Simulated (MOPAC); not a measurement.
**PM6-D3H4X run of C2H6ClSb (SMILES C[CH2][SbH][Cl])**

Aim: the vertical ionisation energy of C2H6ClSb at PM6-D3H4X, from 2 runs. 

The results are computed with MOPAC 23.2.5.

4 further runs of the same task are left out: 2 that didn't finish, 2 set aside as unsound or not needed.

## 1. Starting point

The species is C2H6ClSb (10 atoms), meant as a singlet with charge 0. SMILES: `C[CH2][SbH][Cl]`. The shape was relaxed beforehand at PM6-D3H4X. This is one conformer, not always the lowest.

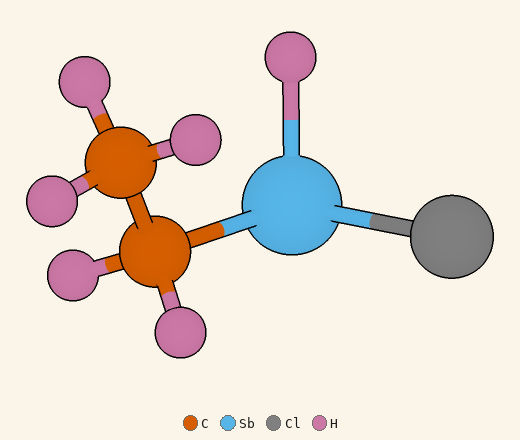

Viewed from a chosen angle; carbon orange, antimony blue, chlorine grey, hydrogen pink.

## 2. The harmonic vibrations at PM6-D3H4X

File input.mop:

```
PM6-D3H4X FORCE THERMO(298,398,100) THREADS=1 AUX(PRECISION=6)
PM6-D3H4X frequencies
C[CH2][SbH][Cl]
C      0.182727 +1     1.006814 +1     0.578133 +1
C     -0.602184 +1     0.250294 +1    -0.500224 +1
Sb     0.253094 +1    -1.600708 +1    -1.309105 +1
Cl    -0.329731 +1    -2.994435 +1     0.563104 +1
H      1.166562 +1     1.366883 +1     0.201947 +1
H      0.342802 +1     0.379010 +1     1.486125 +1
H     -0.407240 +1     1.903107 +1     0.892324 +1
H     -1.615242 +1     0.038666 +1    -0.051450 +1
H     -0.800472 +1     0.987936 +1    -1.326166 +1
H      1.887893 +1    -1.388136 +1    -0.846662 +1
```

The run is started by

```bash
$ mopac input.mop
```

input.out:

```text
MOPAC v23.2.5
PM6-D3H4X CALCULATION RESULTS
[...]
           Empirical Formula: C2 H6 Sb Cl  =    10 atoms
      MOLECULAR POINT GROUP   :   C1
[...]
 DIPOLE           X         Y         Z       TOTAL
 POINT-CHG.     2.524    -0.019    -5.021     5.620
 HYBRID        -3.095    -0.728     1.526     3.527
 SUM           -0.571    -0.747    -3.495     3.619
          GRADIENT NORM =   0.14774
[...]
          ZERO POINT ENERGY      42.963 KCAL/MOL
[...]
 FREQUENCY            20.76         C  1 -- C  2         +22.3% (999.0%)      0.0%
[...]
 FREQUENCY           117.02         C  1 -- C  2         +19.1% (383.6%)      0.0%
[...]
 FREQUENCY          2653.33         C  1 -- H  7         +62.1% ( 82.1%)     99.3%
[...]
 FREQUENCY          2666.30         C  1 -- H  5         +53.9% ( 76.3%)     98.8%
[...]
 FREQUENCY          2747.48         C  2 -- H  9         +51.2% ( 69.4%)     98.4%
[...]
 FREQUENCY          2846.28         C  1 -- H  7         +33.9% ( 54.7%)     97.9%
[...]
   TEMP. (K)   PARTITION FUNCTION   H.O.F.    ENTHALPY  HEAT CAPACITY ENTROPY
                                   KCAL/MOL   CAL/MOLE    CAL/K/MOL  CAL/K/MOL
 298.00  VIB.     0.8769D+02                  2377.0432    14.9894    16.8671
         ROT.     0.2802D+06                   888.2803     2.9808    27.9066
         INT.     0.2457D+08                  3265.3235    17.9702    44.7738
         TRA.     0.2478D+28                  1480.4672     4.9680    41.5859
         TOT.                      -11.042    4745.7907    22.9382    86.3597
 298.00  VIB.     0.8769D+02                  2377.0432    14.9894    16.8671
         ROT.     0.2802D+06                   888.2803     2.9808    27.9066
[...]
           FORCE CONSTANT IN CARTESIAN COORDINATES (Millidynes/A)
    ATOM   CHEMICAL       X               Y               Z
   NUMBER   SYMBOL  FORCE CONSTANT  FORCE CONSTANT  FORCE CONSTANT
      1       C        6.830083        6.074082        6.271116
      2       C        6.367661        4.790213        5.648520
      3      Sb        2.655495        2.893083        2.306926
      4      Cl        0.112867        0.169656        1.728922
      5       H        1.249445        1.300288        3.022694
      6       H        1.237967        1.415013        2.912043
      7       H        1.137020        3.776699        0.641080
      8       H        1.025318        1.521888        2.814314
      9       H        1.040127        1.583029        2.735716
     10       H        1.453557        1.070227        0.452459
[...]
 * JOB ENDED NORMALLY *
[...]
```

Wall time 0.18 s (1 thread of Intel Xeon 6975P-C (Granite Rapids), shared host).

## 3. The doublet cation: a single-point energy at PM6-D3H4X

File calc.mop:

```
CHARGE=1 UHF DOUBLET 1SCF DISP PM6-D3H4X AUX(PRECISION=6) T=10M THREADS=1
job C2H6ClSb

C 0.182727 1 1.006814 1 0.578133 1
C -0.602184 1 0.250294 1 -0.500224 1
Sb 0.253094 1 -1.600708 1 -1.309105 1
Cl -0.329731 1 -2.994435 1 0.563104 1
H 1.166562 1 1.366883 1 0.201947 1
H 0.342802 1 0.379010 1 1.486125 1
H -0.407240 1 1.903107 1 0.892324 1
H -1.615242 1 0.038666 1 -0.051450 1
H -0.800472 1 0.987936 1 -1.326166 1
H 1.887893 1 -1.388136 1 -0.846662 1
```

The run is started by

```bash
$ mopac calc.mop
```

calc.out:

```text
MOPAC v23.2.5
PM6-D3H4X CALCULATION RESULTS
[...]
           Empirical Formula: C2 H6 Sb Cl  =    10 atoms
      MOLECULAR POINT GROUP   :   C1
[...]
     SCF FIELD WAS ACHIEVED
[...]
                              SUM =        196.11461 KCAL/MOL = FINAL HEAT OF FORMATION
          TOTAL ENERGY            =       -698.45062 EV
          ELECTRONIC ENERGY       =      -2159.33006 EV
          CORE-CORE REPULSION     =       1460.87944 EV
          COSMO AREA              =        139.85 SQUARE ANGSTROMS
          COSMO VOLUME            =        136.69 CUBIC ANGSTROMS
          IONIZATION POTENTIAL    =         15.493818 EV
          ALPHA SOMO LUMO (EV)    =        -15.494 -6.060
          BETA  SOMO LUMO (EV)    =        -15.729 -8.176
          NO. OF ALPHA ELECTRONS  =         13
          NO. OF BETA  ELECTRONS  =         12
          MOLECULAR WEIGHT        =        187.2724         POINT GROUP:  C1
[...]
                             CARTESIAN COORDINATES
   1    C        0.182727000     1.006814000     0.578133000
   2    C       -0.602184000     0.250294000    -0.500224000
   3   Sb        0.253094000    -1.600708000    -1.309105000
   4   Cl       -0.329731000    -2.994435000     0.563104000
   5    H        1.166562000     1.366883000     0.201947000
   6    H        0.342802000     0.379010000     1.486125000
   7    H       -0.407240000     1.903107000     0.892324000
   8    H       -1.615242000     0.038666000    -0.051450000
   9    H       -0.800472000     0.987936000    -1.326166000
  10    H        1.887893000    -1.388136000    -0.846662000
           Empirical Formula: C2 H6 Sb Cl  =    10 atoms
[...]
              NET ATOMIC CHARGES AND DIPOLE CONTRIBUTIONS
  ATOM NO.   TYPE          CHARGE      No. of ELECS.   s-Pop       p-Pop       d-Pop
    1          C          -0.380151        4.3802     1.08519     3.29496
    2          C          -0.648535        4.6485     1.10904     3.53949
    3         Sb           1.316308        3.6837     1.31139     2.36534     0.00696
    4         Cl          -0.243498        7.2435     1.99732     5.24337     0.00281
    5          H           0.158918        0.8411     0.84108
    6          H           0.164611        0.8354     0.83539
    7          H           0.191612        0.8084     0.80839
    8          H           0.229540        0.7705     0.77046
    9          H           0.220110        0.7799     0.77989
   10          H          -0.008915        1.0089     1.00891
 DIPOLE           X         Y         Z       TOTAL
 POINT-CHG.     1.231     2.254    -4.162     4.891
 HYBRID        -0.208    -0.183     0.779     0.827
 SUM            1.023     2.071    -3.383     4.096
[...]
                    (S**2)  =    0.756925
[...]
 * JOB ENDED NORMALLY *
[...]
```

It took 0.04 s on 1 thread of Intel Xeon 6975P-C (Granite Rapids), shared host.

## 4. Summary of results

At PM6-D3H4X:

| quantity | value |
| --- | --- |
| run 2, PM6-D3H4X: heat of formation | -11.0 kcal/mol |
| run 2, PM6-D3H4X: lowest harmonic wavenumber | 21 cm⁻¹ |
| run 2, PM6-D3H4X: highest harmonic wavenumber | 2846 cm⁻¹ |
| run 2, PM6-D3H4X: zero-point energy | 179.8 kJ/mol |
| doublet cation: total energy | -25.66759 Eh |
| doublet cation: HOMO energy (over α and β) | -15.49 eV |
| doublet cation: LUMO energy (over α and β) | -8.18 eV |
| doublet cation: dispersion energy | -3.74 kJ/mol |
| doublet cation: heat of formation | 196.1 kcal/mol |
| doublet cation: ⟨S²⟩ | 0.757 |
| vertical ionisation energy (to the doublet cation) | 8.983 eV |

**Reading.** The vertical ionisation energy comes to 8.98 eV (207 kcal/mol). All 24 modes (run 2, PM6-D3H4X) are real, though the softest (21 cm⁻¹) is within numerical noise.
